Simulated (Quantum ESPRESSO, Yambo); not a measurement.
# InSe (GaSe-type monolayer): G0W0 with Yambo, start to end, part 3 of 3

Aim: the G0W0 gap of InSe (GaSe-type monolayer) on PBE, step by step.

Quantum ESPRESSO 7.5 and Yambo 5.3.0; PBE and many-body steps on it, plane waves. Known limits of the many-body steps: not at the basis limit; no spin-orbit coupling.

So far. Step 3 (Bands along the symmetry lines): The gap is 1.386 eV, −0.008 eV from the run before at this level. Step 4 (Empty states on the mesh, 6×6×1 mesh, 123 bands): On this mesh the gap is 1.392 eV.

## Step 6: Screening and self-energy, 6×6×1 mesh, 123 bands, screening to 88.4 eV

Now the one-shot GW correction: screening in the RPA, then the self-energy of the levels asked for.

This step: G0W0 on PBE, plane waves, norm-conserving pseudopotentials.

gw1.in

```
HF_and_locXC
gw0
dyson
ppa
em1d
rim_cut
rim_w
RandQpts= 3000000
RandGvec= 100 RL
CUTGeo= "slab z"
RandGvecW= 9 RL
EXXRLvcs= 104 Ry
VXCRLvcs= 416 Ry
Chimod= "HARTREE"
% BndsRnXp
 1 | 123 |
%
NGsBlkXp= 6.5 Ry
% LongDrXp
 1 | 1 | 0 |
%
% GbndRnge
 1 | 123 |
%
DysSolver= "n"
ExtendOut
PPAPntXp= 27.21138 eV
% QPkrange
 2 | 2 | 44 | 47 |
 1 | 1 | 44 | 47 |
%
```

The run is started by

```sh
> OMP_NUM_THREADS=2 mpirun -n 4 yambo -F gw1.in -J gw1 -C gw1 > gw1.log
```

Log:

```text
 Yambo, version 5.3.0

 [02] CORE Variables Setup
 =========================

  [... cell, symmetries and grids as in the set-up ...]

  [02.05] Energies & Occupations
  ==============================

  [X] === General ===
  [X] Electronic Temperature                        :  0.000000  0.000000 [eV K]
  [X] Bosonic    Temperature                        :  0.000000  0.000000 [eV K]
  [X] Finite Temperature mode                       : no
  [X] El. density                                   :  0.32727E+24 [cm-3]
  [X] Fermi Level                                   :  0.099045 [eV]

  [X] === Gaps and Widths ===
  [X] Conduction Band Min                           :  1.391947 [eV]
  [X] Valence Band Max                              :  0.000000 [eV]
  [X] Filled Bands                                  :   45
  [X] Empty Bands                                   :   46  123
  [X] Direct Gap                                    :  1.457288 [eV]
  [X] Direct Gap localized at k                     :  1
  [X] Indirect Gap                                  :  1.391947 [eV]
  [X] Indirect Gap between kpts                     :  2  1
  [X] Last valence band width                       :  1.072218 [eV]
  [X] 1st conduction band width                     :  1.446375 [eV]

 [03] Transferred momenta grid and indexing
 ==========================================

 IBZ Q-points                                      :   7
 BZ  Q-points                                      :   36

 K/Q-points units:
 rlu = crystal or reduced units; cc = cartesian coordinates; iku = interal k-units

 Q [1]          [rlu]:  0.000000  0.000000  0.000000
 Q [2]          [rlu]: -0.10595E-16  0.16667       0.0000
 Q [3]          [rlu]: -0.21190E-16  0.33333       0.0000
 Q [4]          [rlu]:  0.31785E-16 -0.50000       0.0000
 Q [5]          [rlu]:  0.166667  0.166667  0.000000
 Q [6]          [rlu]:  0.166667  0.333333  0.000000
 Q [7]          [rlu]:  0.333333  0.333333  0.000000

 [04] Coloumb potential Random Integration (RIM)
 ===============================================

 Performing RIM of v_slab

  [04.01] RIM initialization
  ==========================

  * Diagonal components only detected *

  8 x (sBL volume)        :  0.029703 [a.u.]
  sBZ random points       :  3000000
  Points outside the sBZ  :  24001124
  RL volume               :  0.133662 [a.u.]
  Integrated volume       :  0.133655 [a.u.]

  [04.02] RIM integrals
  =====================

  Gamma point sphere radius             :  0.036752 [a.u.]
  Points outside the sphere             :  2398760
  [Int_sBZ(q=0) 1/q^2]*(Vol_sBZ)^(-1/3) =:  7.586785
                                 should be <:  7.795600

  Summary of Coulomb integrals for non-metallic bands |Q|[au] RIM/Bare

  Q [1] 0.100000E-4 0.973214 * Q [2] 0.156521 1.047072
  Q [5] 0.271103 1.036765 * Q [3] 0.313042 1.030425
  Q [6] 0.414116 1.019239 * Q [4] 0.469563 1.015575
  Q [7] 0.542205 1.011470
  Non-periodic chartesian directions : none
  Optical renormalization            :  35.90480 [au]
  Polarizability dimension           : length

 [05] Coloumb potential CutOffslab
 =================================

 Cut directionsZ
 Slab Cutoff:Z
 Symmetry test passed : yes

 [06] Dipoles
 ============

  [06.01] Setup: observables and procedures
  =========================================

  [WARNING] [x,Vnl] slows the Dipoles computation. To neglect it rename the ns.kb_pp file

 [07] Dynamic Dielectric Matrix (PPA)
 ====================================

 [WR./gw1//ndb.pp]---------------------------------------------------------------
  Brillouin Zone Q/K grids (IBZ/BZ)                :    7   36    7   36
  RL vectors                                       :   38697 [WF]
  Coulomb cutoff potential                         : slab z
  Electronic Temperature                           :  0.000000 [K]
  Bosonic    Temperature                           :  0.000000 [K]
  PPA    diel. fun.  energies                      : Perdew, Burke & Ernzerhof(X)+Perdew, Burke & Ernzerhof(C)
  wavefunctions                                    : Perdew, Burke & Ernzerhof(X)+Perdew, Burke & Ernzerhof(C)
  Global Gauge                                     : length
  X matrix size                                    :   407
  X band range                                     :    1  123
  X e/h energy range                               : -1.000000 -1.000000 [eV]
  X Time ordering                                  : R
  X Hxc Kernel                                     : HARTREE
  X Drude frequency                                :  0.000000  0.000000
  X poles                                          :  100.0000 [o/o]
  RL vectors in the sum                            :   38697
  [r,Vnl] included                                 : yes
  Field direction                                  :  0.707107E-5  0.707107E-5   0.00000
  BZ energy Double Grid                            : no
  BZ energy DbGd points                            : 0
  BZ Q point size factor                           : -1.000000
  X Optical Averaged directions                    : none

 [08] Local Exchange-Correlation + Non-Local Fock
 ================================================

 [VXC] Plane waves :  265847
 [EXS] Plane waves :   33345

 QP @ state[ 1 ] K range:  1  2
 QP @ state[ 1 ] b range:   44   47

 [xc] Functional : Perdew, Burke & Ernzerhof(X)+Perdew, Burke & Ernzerhof(C)
 [xc] LIBXC used to calculate xc functional
  PP Number of Atomic Species                      :  2
  NLCC RL compoments                               :  265847
  PP Number of Atomic Species                      :  2
  NLCC RL compoments                               :  265847

 [xc] E_xc :  -83.40820 [Ha]
      E_xc :  -166.8164 [Ry]

  Local XC kind (lXC) : Perdew, Burke & Ernzerhof(X)+Perdew, Burke & Ernzerhof(C)
  Non-Local XC kind (nlXC) : Hartree-Fock

  Corrections @ K [1] :  [eV]
 <44|nlXC|44> = -16.75753  0.18128E-17 <44|lXC|44> = -14.50830  0.37763E-15
 <45|nlXC|45> = -14.45576  0.10244E-16 <45|lXC|45> = -12.50034  0.000000
 <46|nlXC|46> = -9.127107  0.92389E-18 <46|lXC|46> = -12.19306  0.000000
 <47|nlXC|47> = -7.316414 -0.30739E-17 <47|lXC|47> = -11.04275  0.000000

  Corrections @ K [2] :  [eV]
 <44|nlXC|44> = -16.58252 -0.11020E-16 <44|lXC|44> = -14.22596  0.18882E-15
 <45|nlXC|45> = -14.69880  0.90979E-18 <45|lXC|45> = -12.75099 -0.35403E-16
 <46|nlXC|46> = -9.750457 -0.15293E-17 <46|lXC|46> = -13.22549  0.000000
 <47|nlXC|47> = -6.725367  0.11165E-17 <47|lXC|47> = -10.66267  0.000000

 [09] Dyson equation: Newton solver
 ==================================

  [09.01] RIM-W interpolation
  ===========================

  [WARNING] RIM-W works only for 2D semiconductors with slab cutoff
  Found compatible q grid: 2D
  q_min[ 1 ]:  0.16667      0.96930E-12   0.0000     [rlu]
   0.166667  0.083333  0.000000 [iku]
  q_min[ 2 ]:  0.10595E-16  0.16667       0.0000     [rlu]
   0.94150E-11  0.16667       0.0000     [iku]
  G-vectors :   9
  G-vectors loaded:   63
  Number of interpolated frequencies:  2

  Evaluating coefficients q = 0
  Evaluating coefficients q = 0

  [09.02] RIM-W integrals
  =======================

  8 x (sBL volume)        :  0.029703 [a.u.]
  sBZ random points       :  3000000
  Points outside the sBZ  :  24001124
  RL volume               :  0.133662 [a.u.]
  Integrated volume       :  0.133655 [a.u.]

  [09.03] RIM integrals
  =====================

  Comparison between head Wc = W - v averages: < Wc > [au] RIM-W/RIM

   < -Wc [Q = 1] > 0.274951E-1 0.324913E-4 * < -Wc [Q = 2] > 0.004405 0.004246
   < -Wc [Q = 3] > 0.828268E-3 0.814194E-3 * < -Wc [Q = 4] > 0.289120E-3 0.286246E-3
   < -Wc [Q = 5] > 0.001195 0.001172 * < -Wc [Q = 6] > 0.408675E-3 0.405116E-3
   < -Wc [Q = 7] > 0.199904E-3 0.198987E-3

  Comparison between head Wc = W - v averages: < Wc > [au] RIM-W/RIM

   < -Wc [G = 1,G`=0] > 0.274951E-1 0.324913E-4 * < -Wc [G = 2,G`=0] >-0.001768 0.000000
   < -Wc [G = 3,G`=0] >-0.001768 0.000000 * < -Wc [G = 4,G`=0] >-0.798130E-4  0.00000
   < -Wc [G = 5,G`=0] >-0.798130E-4  0.00000 * < -Wc [G = 6,G`=0] > 0.180376E-3  0.00000
   < -Wc [G = 7,G`=0] > 0.180376E-3  0.00000 * < -Wc [G = 8,G`=0] >-0.138794E-4  0.00000
   < -Wc [G = 9,G`=0] >-0.138794E-4  0.00000

 [10] G0W0 (W PPA)
 =================

 [  GW  ] Bands range     :    1  123
 [GW/PPA] G damping       :  0.100000 [eV]

 QP @ state[ 1 ] K range:  1  2
 QP @ state[ 1 ] b range:   44   47

  Sc/G bands                                       :    1  123
  Sc/G damping                                     :  0.100000 ev
  Sc bands terminator                              : no
  Sx RL components                                 :   33345

  QP @ state[ 1 ] K range                          :  1  2
  QP @ state[ 1 ] b range                          :   44   47
  GF energies kind                                 : Perdew, Burke & Ernzerhof(X)+Perdew, Burke & Ernzerhof(C)
  GF WF`s kind                                     : Perdew, Burke & Ernzerhof(X)+Perdew, Burke & Ernzerhof(C)
  Xs energies kind                                 : Perdew, Burke & Ernzerhof(X)+Perdew, Burke & Ernzerhof(C)
  Xs WF`s kind                                     : Perdew, Burke & Ernzerhof(X)+Perdew, Burke & Ernzerhof(C)

 [14] Game Over & Game summary
```

This step gave:

```
G0W0 gap on the points computed              : 2.729 eV
starting gap on the mesh                     : 1.392 eV
k of the valence top                         : 0, 0.1667, 0
k of the conduction bottom                   : 0, 0, 0
least direct G0W0 gap on the computed points : 2.816 eV
Z at the valence top                         : 0.7725
Z at the conduction bottom                   : 0.7875
```

The gap on the mesh goes from 1.39 eV to 2.73 eV, a correction of +1.34 eV.

Limits: finite bands, cutoff and mesh; no spin-orbit coupling. v1 is the top filled band, c1 the lowest empty one. Levels before and after the correction, in eV, zero at the valence-band top of each column:

```
           conduction bottom  valence top
Kohn-Sham               1.39         0.00
     G0W0               2.73         0.00
```

```
                    level  energy (eV)
Kohn-Sham            Γ v2       -0.524
Kohn-Sham            Γ v1       -0.065
Kohn-Sham            Γ c1        1.392
Kohn-Sham            Γ c2        2.607
Kohn-Sham  (0 0.167 0) v2       -0.782
Kohn-Sham  (0 0.167 0) v1        0.000
Kohn-Sham  (0 0.167 0) c1        2.303
Kohn-Sham  (0 0.167 0) c2        3.313
     G0W0            Γ v2       -0.371
     G0W0            Γ v1       -0.087
     G0W0            Γ c1        2.729
     G0W0            Γ c2        3.889
     G0W0  (0 0.167 0) v2       -0.675
     G0W0  (0 0.167 0) v1        0.000
     G0W0  (0 0.167 0) c1        3.846
     G0W0  (0 0.167 0) c2        4.609
```

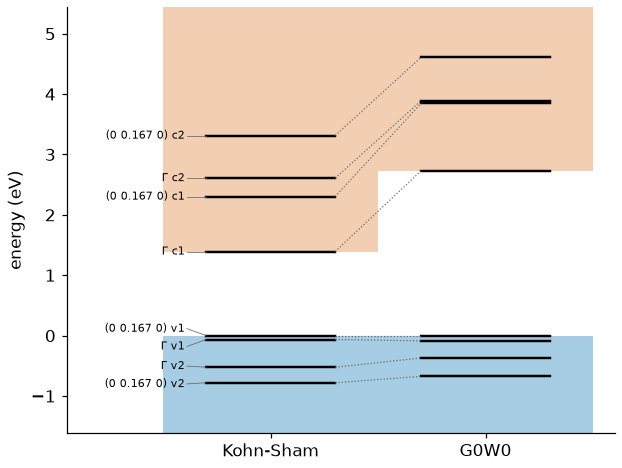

Levels before and after the correction. Shaded: valence and conduction bands.

## Step 7: Where the time went

Times are wall times on the hardware named with each run, good to a factor of about two.

```
                          step   time  memory (GiB)
                  ground state   99 s           2.9
bands along the symmetry lines   41 s           2.5
      empty states on the mesh   55 s           2.1
```

## Step 8: Results

```json
{
  "PBE gap": "1.39 eV, indirect",
  "G0W0 gap on the mesh": "2.73 eV",
  "GW settings": "6×6×1 mesh, 123 bands, screening to 88.4 eV, Godby-Needs plasmon pole",
  "known limits": "not at the basis limit; no spin-orbit coupling"
}
```

**Reading.** G0W0 moves the gap on the mesh from 1.39 eV to 2.73 eV (+1.34 eV), with Z of 0.77 and 0.79 at the edges. Only 2 of the mesh's irreducible points were corrected, so a valley elsewhere could overtake. The dearest step here is «screening and self-energy». Against experiment, by G0W0@PBE: the direct gap of 2.82 eV lies −0.02 eV from the measured 2.84 ± 0.05 eV (exciton, 300 K, 2019). An exciton line or allowed optical edge lies below the quasiparticle gap by the binding energy; a forbidden edge can push the onset above it. The computed sheet is free-standing; a substrate or cover screens it further and lowers both gap and binding, while the exciton line moves little. The calculation has static nuclei and no excitons; a measured gap holds zero-point and thermal motion, which mostly lowers it. Bands and cutoff are finite, so the gap is not at the basis limit. The miss can reach some tenths of an eV and take either sign; the mesh is an error of its own. In the G0W0 run levels were corrected at 2 k points alone, so a gap called «on the mesh» is the least over those, and an edge elsewhere would be missed. The many-body steps are scalar-relativistic: spin-orbit coupling is not in them.

[Paths, hosts, dates, memory and timing lines, banners, echoed tables and standing remarks are left out of the program output.]

[Logs are printed without paths, hosts, clocks, repeated set-up lines and the standing remarks that a program may print on its own settings, such as how far it seeks lower states.]

[Runs of the session that timed out or met a known fault of the program may be left out.]

[Hosts, paths, dates, database ids (printed as entryN), source tags and the programs' standing remarks are cut or masked in the printed files.]
